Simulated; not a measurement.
## ZnB$_{2}$P: geometry relaxation (part 1 of 2)

The run: geometry relaxation of ZnB$_{2}$P (P4/nmm, 8 atoms in the cell). Method and program: DFT PBE, scalar-relativistic, plane waves, PAW, no spin polarisation.

The structure was made by swapping elements on the sites of another compound; it need not be a known phase. It belongs to a series of runs on one base structure; here: YCuAs2 type (P4/nmm, No. 129).

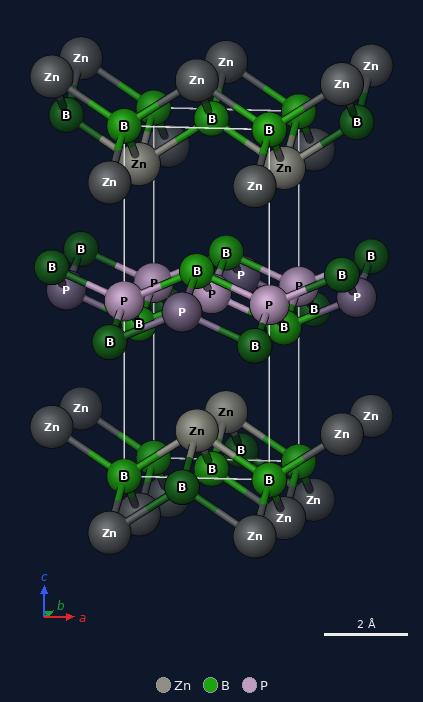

The structure as given in the input (ball-and-stick view of the cell of the calculation, seen slightly off an axis; neighbours outside the cell are drawn fainter). An atom can appear more than once, as a periodic image. Near neighbours in the periodic cell (some may lie outside the picture): Zn has 4 B at 2.15 Å; B has 4 Zn at 2.15 Å; B has 4 P at 1.97 Å; P has 4 B at 1.97 Å.

**Input file**
```yaml
crystal:
  lattice:
    - [3.6117799602, 0.0, 0.0]
    - [0.0, 3.6117799602, 0.0]
    - [0.0, 0.0, 8.6107333688]
  atoms:
    - { symbol: Zn, position: [0.5, 0.0, 0.1354184919] }
    - { symbol: Zn, position: [0.0, 0.5, 0.8645815081] }
    - { symbol: B, position: [0.0, 0.0, 0.0] }
    - { symbol: B, position: [0.5, 0.5, 0.0] }
    - { symbol: B, position: [0.0, 0.5, 0.4089612826] }
    - { symbol: B, position: [0.5, 0.0, 0.5910387174] }
    - { symbol: P, position: [0.0, 0.0, 0.5] }
    - { symbol: P, position: [0.5, 0.5, 0.5] }
basis:
  ecutwfc: 420
kpoints:
  mp_grid: { grid: [10, 10, 6] }
hamiltonian:
  xc: pbe
scf:
  occupations: { method: gaussian, width: 0.1 }
output:
  forces: true
  stress: true
  eigenvalues: true
  write_density: true
  write_potential: true
  elf: true
  volumetric_format: npy
relax:
  adjacent_minimum: "off"
  f_tol: 0.01
  max_steps: 80
  cell: { stress_tol: 0.05 }
```

Command:
```bash
dft run input.yaml --threads 1 --pin off --max-ram 2560MiB --backend cpu --events-out ev --progress --plain --runs-dir out
```

**Output**
```
Engine: dft, aarch64-unknown-linux-gnu
Pseudopotentials: kind: paw
Pseudopotential: Zn, paw, valence charge 12, recommended cutoff 420 eV (normal), Zn.paw
Pseudopotential: B, paw, valence charge 3, recommended cutoff 420 eV (normal), B.paw
Pseudopotential: P, paw, valence charge 5, recommended cutoff 420 eV (normal), P.paw
Functional definition: PBE
  parameter kappa = 0.804
  parameter beta = 0.06672455060314922
  exchange = pbe_x(kappa = kappa, mu = beta*pi^2/3)
  correlation = pbe_c(beta = beta)
Crystal: 8 atoms, lattice volume = 112.327 Å³
Basis set: ecut = 420 eV, 2189 PW (Γ), exchange–correlation on 50×50×120 points (8 copies of the dense FFT grid, shifted against one another)
Bands: 31, of which v1, the nominal top of the filled ones, is band 23 counted from 1 (22 counted from 0)
Symmetry: 16 space group operations
Space group: P4/nmm (ITA 129), of the structure as read, at distance tolerance 4.8e-5 Å
k-points: 84 of 600
Non-local potential: Zn, projectors of the file, l = 0: 2, l = 1: 2, l = 2: 3, l = 3: 1
Non-local potential: B, projectors of the file, l = 0: 2, l = 1: 2, l = 2: 1
Non-local potential: P, projectors of the file, l = 0: 2, l = 1: 2, l = 2: 2
PAW form: soft (Blöchl's): semilocal exchange-correlation on the pseudo side does not see the compensation charge
PAW one-centre angular grid: Zn, 590 points (default); XC on 64 Gauss nodes
PAW one-centre angular grid: B, 110 points (default); XC on 64 Gauss nodes
PAW one-centre angular grid: P, 110 points (default); XC on 64 Gauss nodes
Initial density: superposition of atomic densities (neutral atoms: chi_scale 0, normalization atom), corrected by the library's trained network
Initial wavefunctions: pseudopotential atomic-orbital guess
Functional: x = pbe(κ = 0.804, μ = 0.2195149727645171), c = pbe(β = 0.06672455060314922)
SCF iter   1: F=—  HF=-8764.350740 eV  |F-HF|=—  |Δ(HF+E_count)|=         —  Δρ=1.16e-2  dr2=6.37e-1  ethr=1.77e-3  ⟨swp⟩=7.9  Hψ=14456  notcnv=0  defer=4
preconditioner: auto → Kerker (q_TF=auto, 2.351 Å⁻¹)  [metal: Δε(μ)=0.011 eV  Ē_g=9.246 eV  σ=0.100 eV  W_gap=0.06  n_scr=26 (ndim 8)  ℏωp=23.8 eV  f_vac=0.000  D(μ)=2.38/eV (n_scr^D=16)]
SCF iter   2: F=—  HF=-8764.282666 eV  |F-HF|=—  |Δ(HF+E_count)|=   6.81e-2  Δρ=4.98e-3  dr2=1.53e-1  ethr=1.39e-3  ⟨swp⟩=1.2  Hψ=3294  notcnv=0  defer=52
SCF iter   3: F=—  HF=-8764.266373 eV  |F-HF|=—  |Δ(HF+E_count)|=   1.63e-2  Δρ=2.90e-3  dr2=2.57e-2  ethr=3.34e-4  ⟨swp⟩=2.7  Hψ=4033  notcnv=0  defer=97
SCF iter   4: F=—  HF=-8764.262202 eV  |F-HF|=—  |Δ(HF+E_count)|=   4.17e-3  Δρ=1.53e-3  dr2=5.70e-3  ethr=5.58e-5  ⟨swp⟩=2.0  Hψ=3684  notcnv=0  defer=99
SCF iter   5: F=—  HF=-8764.261228 eV  |F-HF|=—  |Δ(HF+E_count)|=   9.74e-4  Δρ=4.06e-4  dr2=1.73e-4  ethr=1.24e-5  ⟨swp⟩=2.2  Hψ=4574  notcnv=0  defer=120
SCF iter   6: F=—  HF=-8764.261272 eV  |F-HF|=—  |Δ(HF+E_count)|=   4.32e-5  Δρ=1.13e-4  dr2=6.75e-5  ethr=3.76e-7  ⟨swp⟩=2.8  Hψ=4451  notcnv=0  defer=120
SCF iter   7: F=—  HF=-8764.261269 eV  |F-HF|=—  |Δ(HF+E_count)|=   2.34e-6  Δρ=4.74e-5  dr2=3.48e-6  ethr=1.47e-7  ⟨swp⟩=1.9  Hψ=2867  notcnv=0  defer=120
SCF iter   8: F=—  HF=-8764.261270 eV  |F-HF|=—  |Δ(HF+E_count)|=   9.84e-7  Δρ=1.76e-5  dr2=1.14e-6  ethr=7.57e-9  ⟨swp⟩=2.5  Hψ=4389  notcnv=0  defer=120
SCF iter   9: F=-8764.261270 eV  HF=-8764.261270 eV  |F-HF|=2.70e-8  |Δ(HF+E_count)|=   1.24e-8  Δρ=6.96e-6  dr2=5.19e-8  ethr=2.17e-10  ⟨swp⟩=15.8  Hψ=23725  notcnv=0
SCF 1 converged in 9 iterations: F = -8764.261270 eV  dr2 = 5.19e-8
  greatest PAW one-centre occupation: 0.983 electrons in one spin orbital (limit 2), on the Zn atom at site 1 (counted from 0), in its partial waves of l = 2
relax step   1: F+E_penalty+E_count = -8764.26127033 eV  Δ(F+E_penalty+E_count) = +0.000e0 eV  max|allowed force component| = 8.511e-2 eV/Å  Δτ_max = 0.0000 Å  P = -0.148 GPa  Ω = 112.327 Å³  (9 SCF iters, dr2 threshold 1.00e-7 eV, accepted)
Crystal: 8 atoms, lattice volume = 112.756 Å³
Initial density: handed on by an earlier stage of this run
Initial wavefunctions: those handed on with the density
iter 1 solved again at ethr=1.43e-6 eV; its pass at ethr=3.10e-3 eV (dr2=6.58e-4 eV) is discarded
SCF iter   1: F=—  HF=-8764.265475 eV  |F-HF|=—  |Δ(HF+E_count)|=         —  Δρ=6.78e-4  dr2=5.84e-4  ethr=1.43e-6  ⟨swp⟩=2.9  Hψ=15634  notcnv=0
preconditioner: auto → Kerker (q_TF=auto, 2.350 Å⁻¹)  [metal: Δε(μ)=0.030 eV  Ē_g=9.327 eV  σ=0.100 eV  W_gap=0.17  n_scr=26 (ndim 8)  ℏωp=23.7 eV  f_vac=0.000  D(μ)=2.17/eV (n_scr^D=8)]
SCF iter   2: F=—  HF=-8764.265398 eV  |F-HF|=—  |Δ(HF+E_count)|=   7.70e-5  Δρ=3.22e-4  dr2=1.58e-4  ethr=1.27e-6  ⟨swp⟩=2.1  Hψ=4292  notcnv=0
SCF iter   3: F=—  HF=-8764.265393 eV  |F-HF|=—  |Δ(HF+E_count)|=   5.25e-6  Δρ=2.52e-4  dr2=5.25e-5  ethr=3.43e-7  ⟨swp⟩=2.2  Hψ=4413  notcnv=0
SCF iter   4: F=—  HF=-8764.265378 eV  |F-HF|=—  |Δ(HF+E_count)|=   1.56e-5  Δρ=6.97e-5  dr2=7.69e-6  ethr=1.14e-7  ⟨swp⟩=2.0  Hψ=3864  notcnv=0
SCF iter   5: F=-8764.265378 eV  HF=-8764.265378 eV  |F-HF|=1.03e-7  |Δ(HF+E_count)|=   6.35e-7  Δρ=2.37e-5  dr2=7.19e-7  ethr=1.74e-9  ⟨swp⟩=11.1  Hψ=22701  notcnv=0
SCF 2 converged in 5 iterations: F = -8764.265378 eV  dr2 = 7.19e-7
  greatest PAW one-centre occupation: 0.984 electrons in one spin orbital (limit 2), on the Zn atom at site 1 (counted from 0), in its partial waves of l = 2
relax step   2: F+E_penalty+E_count = -8764.26537827 eV  Δ(F+E_penalty+E_count) = -4.108e-3 eV  max|allowed force component| = 6.343e-2 eV/Å  Δτ_max = 0.0001 Å  P = -0.189 GPa  Ω = 112.756 Å³  energy of the carried Pulay correction = -3.232e-4 eV  (5 SCF iters, dr2 threshold 8.00e-7 eV, accepted)
Crystal: 8 atoms, lattice volume = 112.035 Å³
Basis set: ecut = 420 eV, 2177 PW (Γ), exchange–correlation on 50×50×120 points (8 copies of the dense FFT grid, shifted against one another)
iter 1 solved again at ethr=1.39e-5 eV; its pass at ethr=3.10e-3 eV (dr2=6.40e-3 eV) is discarded
SCF iter   1: F=—  HF=-8764.272755 eV  |F-HF|=—  |Δ(HF+E_count)|=         —  Δρ=2.05e-3  dr2=6.42e-3  ethr=1.39e-5  ⟨swp⟩=2.0  Hψ=15550  notcnv=0
preconditioner: auto → Kerker (q_TF=auto, 2.352 Å⁻¹)  [metal: Δε(μ)=0.008 eV  Ē_g=9.362 eV  σ=0.100 eV  W_gap=0.05  n_scr=26 (ndim 8)  ℏωp=23.8 eV  f_vac=0.000  D(μ)=2.05/eV (n_scr^D=8)]
SCF iter   2: F=—  HF=-8764.271436 eV  |F-HF|=—  |Δ(HF+E_count)|=   1.32e-3  Δρ=9.13e-4  dr2=1.41e-3  ethr=1.39e-5  ⟨swp⟩=2.5  Hψ=3920  notcnv=0
SCF iter   3: F=—  HF=-8764.271165 eV  |F-HF|=—  |Δ(HF+E_count)|=   2.70e-4  Δρ=5.29e-4  dr2=3.46e-4  ethr=3.07e-6  ⟨swp⟩=2.0  Hψ=4234  notcnv=0
SCF iter   4: F=—  HF=-8764.271088 eV  |F-HF|=—  |Δ(HF+E_count)|=   7.74e-5  Δρ=2.07e-4  dr2=8.26e-5  ethr=7.52e-7  ⟨swp⟩=2.0  Hψ=3795  notcnv=0
SCF iter   5: F=—  HF=-8764.271076 eV  |F-HF|=—  |Δ(HF+E_count)|=   1.13e-5  Δρ=7.54e-5  dr2=1.28e-5  ethr=1.80e-7  ⟨swp⟩=2.6  Hψ=4552  notcnv=0
SCF iter   6: F=—  HF=-8764.271077 eV  |F-HF|=—  |Δ(HF+E_count)|=   1.80e-7  Δρ=1.50e-5  dr2=8.69e-7  ethr=2.79e-8  ⟨swp⟩=2.2  Hψ=4335  notcnv=0
SCF iter   7: F=-8764.271077 eV  HF=-8764.271077 eV  |F-HF|=5.16e-8  |Δ(HF+E_count)|=   5.38e-8  Δρ=7.61e-6  dr2=1.27e-7  ethr=1.09e-9  ⟨swp⟩=12.5  Hψ=20946  notcnv=0
SCF 3 converged in 7 iterations: F = -8764.271077 eV  dr2 = 1.27e-7
relax step   3: F+E_penalty+E_count = -8764.27107664 eV  Δ(F+E_penalty+E_count) = -5.698e-3 eV  max|allowed force component| = 9.099e-3 eV/Å  Δτ_max = 0.0192 Å  P = -0.059 GPa  Ω = 112.035 Å³  energy of the carried Pulay correction = +2.197e-4 eV  (7 SCF iters, dr2 threshold 5.01e-7 eV, accepted)
Crystal: 8 atoms, lattice volume = 111.495 Å³
Basis set: ecut = 420 eV, 2153 PW (Γ), exchange–correlation on 50×50×120 points (8 copies of the dense FFT grid, shifted against one another)
iter 1 solved again at ethr=1.69e-6 eV; its pass at ethr=3.10e-3 eV (dr2=7.77e-4 eV) is discarded
SCF iter   1: F=—  HF=-8764.271399 eV  |F-HF|=—  |Δ(HF+E_count)|=         —  Δρ=7.24e-4  dr2=8.50e-4  ethr=1.69e-6  ⟨swp⟩=2.8  Hψ=14545  notcnv=0
preconditioner: auto → Kerker (q_TF=auto, 2.354 Å⁻¹)  [metal: Δε(μ)=0.010 eV  Ē_g=9.355 eV  σ=0.100 eV  W_gap=0.06  n_scr=26 (ndim 8)  ℏωp=23.9 eV  f_vac=0.000  D(μ)=2.15/eV (n_scr^D=8)]
SCF iter   2: F=—  HF=-8764.271279 eV  |F-HF|=—  |Δ(HF+E_count)|=   1.20e-4  Δρ=4.05e-4  dr2=3.16e-4  ethr=1.69e-6  ⟨swp⟩=1.0  Hψ=2607  notcnv=0
SCF iter   3: F=—  HF=-8764.271229 eV  |F-HF|=—  |Δ(HF+E_count)|=   4.98e-5  Δρ=2.16e-4  dr2=4.57e-5  ethr=6.87e-7  ⟨swp⟩=2.0  Hψ=4282  notcnv=0
SCF iter   4: F=—  HF=-8764.271204 eV  |F-HF|=—  |Δ(HF+E_count)|=   2.51e-5  Δρ=4.87e-5  dr2=7.06e-6  ethr=9.93e-8  ⟨swp⟩=2.0  Hψ=4093  notcnv=0
SCF iter   5: F=—  HF=-8764.271206 eV  |F-HF|=—  |Δ(HF+E_count)|=   1.73e-6  Δρ=1.94e-5  dr2=1.48e-6  ethr=1.54e-8  ⟨swp⟩=1.5  Hψ=3102  notcnv=0
SCF iter   6: F=—  HF=-8764.271205 eV  |F-HF|=—  |Δ(HF+E_count)|=   1.01e-7  Δρ=5.33e-6  dr2=6.63e-8  ethr=3.22e-9  ⟨swp⟩=1.5  Hψ=2798  notcnv=0
SCF iter   7: F=-8764.271206 eV  HF=-8764.271206 eV  |F-HF|=2.77e-9  |Δ(HF+E_count)|=   1.78e-8  Δρ=3.08e-6  dr2=1.09e-8  ethr=3.64e-11  ⟨swp⟩=11.4  Hψ=18992  notcnv=0
SCF 4 converged in 7 iterations: F = -8764.271206 eV  dr2 = 1.09e-8
relax step   4: F+E_penalty+E_count = -8764.27120551 eV  Δ(F+E_penalty+E_count) = -1.289e-4 eV  max|allowed force component| = 7.394e-2 eV/Å  Δτ_max = 0.0122 Å  P = -0.263 GPa  Ω = 111.495 Å³  energy of the carried Pulay correction = +6.288e-4 eV  (7 SCF iters, dr2 threshold 1.67e-8 eV, rejected (line search))
Crystal: 8 atoms, lattice volume = 111.656 Å³
iter 1 solved again at ethr=1.19e-6 eV; its pass at ethr=3.10e-3 eV (dr2=5.48e-4 eV) is discarded
SCF iter   1: F=—  HF=-8764.271757 eV  |F-HF|=—  |Δ(HF+E_count)|=         —  Δρ=5.37e-4  dr2=6.05e-4  ethr=1.19e-6  ⟨swp⟩=2.4  Hψ=13973  notcnv=0
preconditioner: auto → Kerker (q_TF=auto, 2.353 Å⁻¹)  [metal: Δε(μ)=0.012 eV  Ē_g=9.359 eV  σ=0.100 eV  W_gap=0.07  n_scr=26 (ndim 8)  ℏωp=23.8 eV  f_vac=0.000  D(μ)=2.13/eV (n_scr^D=8)]
SCF iter   2: F=—  HF=-8764.271660 eV  |F-HF|=—  |Δ(HF+E_count)|=   9.69e-5  Δρ=3.10e-4  dr2=2.28e-4  ethr=1.19e-6  ⟨swp⟩=1.0  Hψ=2604  notcnv=0
SCF iter   3: F=—  HF=-8764.271612 eV  |F-HF|=—  |Δ(HF+E_count)|=   4.84e-5  Δρ=1.57e-4  dr2=2.04e-5  ethr=4.96e-7  ⟨swp⟩=2.2  Hψ=4482  notcnv=0
SCF iter   4: F=—  HF=-8764.271596 eV  |F-HF|=—  |Δ(HF+E_count)|=   1.55e-5  Δρ=3.60e-5  dr2=2.50e-6  ethr=4.44e-8  ⟨swp⟩=2.0  Hψ=4186  notcnv=0
SCF iter   5: F=—  HF=-8764.271597 eV  |F-HF|=—  |Δ(HF+E_count)|=   4.51e-7  Δρ=9.47e-6  dr2=3.81e-7  ethr=5.43e-9  ⟨swp⟩=1.3  Hψ=2783  notcnv=0
SCF iter   6: F=—  HF=-8764.271597 eV  |F-HF|=—  |Δ(HF+E_count)|=   3.57e-8  Δρ=3.41e-6  dr2=2.04e-8  ethr=8.29e-10  ⟨swp⟩=2.7  Hψ=4187  notcnv=0
SCF iter   7: F=—  HF=-8764.271597 eV  |F-HF|=—  |Δ(HF+E_count)|=   8.94e-9  Δρ=1.68e-6  dr2=3.32e-9  ethr=4.44e-11  ⟨swp⟩=2.4  Hψ=4320  notcnv=0
SCF iter   8: F=—  HF=-8764.271597 eV  |F-HF|=—  |Δ(HF+E_count)|=  2.95e-10  Δρ=4.39e-7  dr2=2.93e-10  ethr=7.22e-12  ⟨swp⟩=2.0  Hψ=4209  notcnv=0
SCF iter   9: F=-8764.271597 eV  HF=-8764.271597 eV  |F-HF|=3.64e-12  |Δ(HF+E_count)|=  9.09e-11  Δρ=1.86e-7  dr2=5.63e-11  ethr=1.00e-12  ⟨swp⟩=8.3  Hψ=15074  notcnv=0
SCF 5 converged in 9 iterations: F = -8764.271597 eV  dr2 = 5.63e-11
relax step   5: F+E_penalty+E_count = -8764.27159666 eV  Δ(F+E_penalty+E_count) = -5.200e-4 eV  max|allowed force component| = 5.412e-3 eV/Å  Δτ_max = 0.0053 Å  P = -0.014 GPa  Ω = 111.656 Å³  energy of the carried Pulay correction = +5.067e-4 eV  (9 SCF iters, accepted)
Crystal: 8 atoms, lattice volume = 111.379 Å³
iter 1 solved again at ethr=1.21e-7 eV; its pass at ethr=3.10e-3 eV (dr2=5.57e-5 eV) is discarded
SCF iter   1: F=—  HF=-8764.271878 eV  |F-HF|=—  |Δ(HF+E_count)|=         —  Δρ=2.35e-4  dr2=5.73e-5  ethr=1.21e-7  ⟨swp⟩=2.9  Hψ=14576  notcnv=0
preconditioner: auto → Kerker (q_TF=auto, 2.354 Å⁻¹)  [metal: Δε(μ)=0.007 eV  Ē_g=9.364 eV  σ=0.100 eV  W_gap=0.04  n_scr=26 (ndim 8)  ℏωp=23.9 eV  f_vac=0.000  D(μ)=2.15/eV (n_scr^D=8)]
SCF iter   2: F=—  HF=-8764.271865 eV  |F-HF|=—  |Δ(HF+E_count)|=   1.32e-5  Δρ=1.18e-4  dr2=1.29e-5  ethr=1.21e-7  ⟨swp⟩=2.4  Hψ=3993  notcnv=0
SCF iter   3: F=—  HF=-8764.271863 eV  |F-HF|=—  |Δ(HF+E_count)|=   1.54e-6  Δρ=5.20e-5  dr2=3.98e-6  ethr=2.80e-8  ⟨swp⟩=2.0  Hψ=4033  notcnv=0
SCF iter   4: F=—  HF=-8764.271863 eV  |F-HF|=—  |Δ(HF+E_count)|=   4.34e-7  Δρ=2.74e-5  dr2=1.10e-6  ethr=8.65e-9  ⟨swp⟩=2.0  Hψ=3888  notcnv=0
SCF iter   5: F=—  HF=-8764.271863 eV  |F-HF|=—  |Δ(HF+E_count)|=   1.24e-7  Δρ=1.21e-5  dr2=2.53e-7  ethr=2.39e-9  ⟨swp⟩=2.8  Hψ=4381  notcnv=0
SCF iter   6: F=—  HF=-8764.271863 eV  |F-HF|=—  |Δ(HF+E_count)|=   8.12e-9  Δρ=2.28e-6  dr2=1.52e-8  ethr=5.49e-10  ⟨swp⟩=2.9  Hψ=4867  notcnv=0
SCF iter   7: F=—  HF=-8764.271863 eV  |F-HF|=—  |Δ(HF+E_count)|=  2.36e-11  Δρ=8.69e-7  dr2=1.45e-9  ethr=3.30e-11  ⟨swp⟩=2.5  Hψ=4474  notcnv=0
SCF iter   8: F=—  HF=-8764.271863 eV  |F-HF|=—  |Δ(HF+E_count)|=  7.28e-11  Δρ=1.83e-7  dr2=8.98e-11  ethr=3.16e-12  ⟨swp⟩=2.5  Hψ=4516  notcnv=0
SCF iter   9: F=-8764.271863 eV  HF=-8764.271863 eV  |F-HF|=0.00e0  |Δ(HF+E_count)|=  1.82e-11  Δρ=7.37e-8  dr2=1.34e-11  ethr=1.00e-12  ⟨swp⟩=7.8  Hψ=13942  notcnv=0
SCF 6 converged in 9 iterations: F = -8764.271863 eV  dr2 = 1.34e-11
relax step   6: F+E_penalty+E_count = -8764.27186291 eV  Δ(F+E_penalty+E_count) = -2.662e-4 eV  max|allowed force component| = 5.508e-4 eV/Å  Δτ_max = 0.0041 Å  P = -0.001 GPa  Ω = 111.379 Å³  energy of the carried Pulay correction = +7.170e-4 eV  (9 SCF iters, accepted)
Basis set: ecut = 420 eV, 2153 PW (Γ), exchange–correlation on 48×48×120 points (8 copies of the dense FFT grid, shifted against one another)
Initial wavefunctions: pseudopotential atomic-orbital guess (no wavefunctions were taken with the density)
iter 1 solved again at ethr=2.63e-7 eV; its pass at ethr=3.10e-3 eV (dr2=1.21e-4 eV) is discarded
SCF iter   1: F=—  HF=-8764.271077 eV  |F-HF|=—  |Δ(HF+E_count)|=         —  Δρ=1.39e-4  dr2=5.66e-7  ethr=2.63e-7  ⟨swp⟩=3.8  Hψ=21753  notcnv=0
preconditioner: auto → Kerker (q_TF=auto, 2.354 Å⁻¹)  [metal: Δε(μ)=0.007 eV  Ē_g=9.363 eV  σ=0.100 eV  W_gap=0.04  n_scr=26 (ndim 8)  ℏωp=23.9 eV  f_vac=0.000  D(μ)=2.16/eV (n_scr^D=8)]
SCF iter   2: F=—  HF=-8764.271270 eV  |F-HF|=—  |Δ(HF+E_count)|=   1.93e-4  Δρ=7.27e-5  dr2=3.54e-7  ethr=1.23e-9  ⟨swp⟩=2.5  Hψ=4583  notcnv=0
SCF iter   3: F=—  HF=-8764.271328 eV  |F-HF|=—  |Δ(HF+E_count)|=   5.83e-5  Δρ=2.64e-5  dr2=2.41e-8  ethr=7.70e-10  ⟨swp⟩=2.0  Hψ=4134  notcnv=0
SCF iter   4: F=—  HF=-8764.271337 eV  |F-HF|=—  |Δ(HF+E_count)|=   9.29e-6  Δρ=1.50e-6  dr2=9.16e-10  ethr=5.24e-11  ⟨swp⟩=2.1  Hψ=4581  notcnv=0
SCF iter   5: F=—  HF=-8764.271337 eV  |F-HF|=—  |Δ(HF+E_count)|=   2.11e-8  Δρ=5.89e-7  dr2=2.11e-10  ethr=1.99e-12  ⟨swp⟩=2.0  Hψ=4331  notcnv=0
SCF iter   6: F=-8764.271337 eV  HF=-8764.271337 eV  |F-HF|=1.49e-10  |Δ(HF+E_count)|=   1.71e-9  Δρ=1.46e-7  dr2=1.20e-11  ethr=1.00e-12  ⟨swp⟩=9.1  Hψ=14940  notcnv=0
SCF 7 converged in 6 iterations: F = -8764.271337 eV  dr2 = 1.20e-11
relax step   7: F+E_penalty+E_count = -8764.27133724 eV  Δ(F+E_penalty+E_count) = +5.257e-4 eV  max|allowed force component| = 3.609e-4 eV/Å  Δτ_max = 0.0000 Å  P = -0.004 GPa  Ω = 111.379 Å³  stress off target by 1.67e-2 GPa  SCF on the basis re-selected at this cell (its energy is not comparable with the rows above)  (6 SCF iters)
```

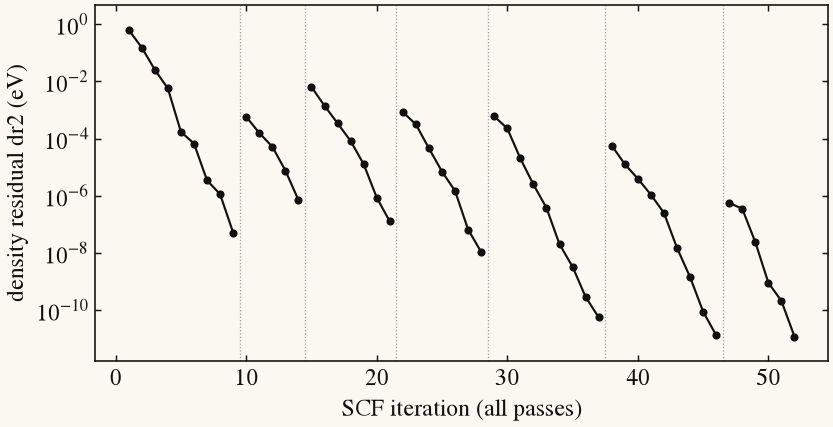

Convergence of the self-consistent field: density residual dr2 against the SCF iteration. The dotted lines part the SCF passes of the relaxation: geometry steps, rejected trials and re-solves on a re-selected basis. The 7 passes take 5 to 9 iterations each, 52 in all.

Timing: the PBE cell relaxation behind this (8 atoms in its input) took 5.1 min of wall time on one thread of Arm Neoverse N1, with a peak memory of 0.52 GiB. The host was shared, so the time is rough. The program was a development build.
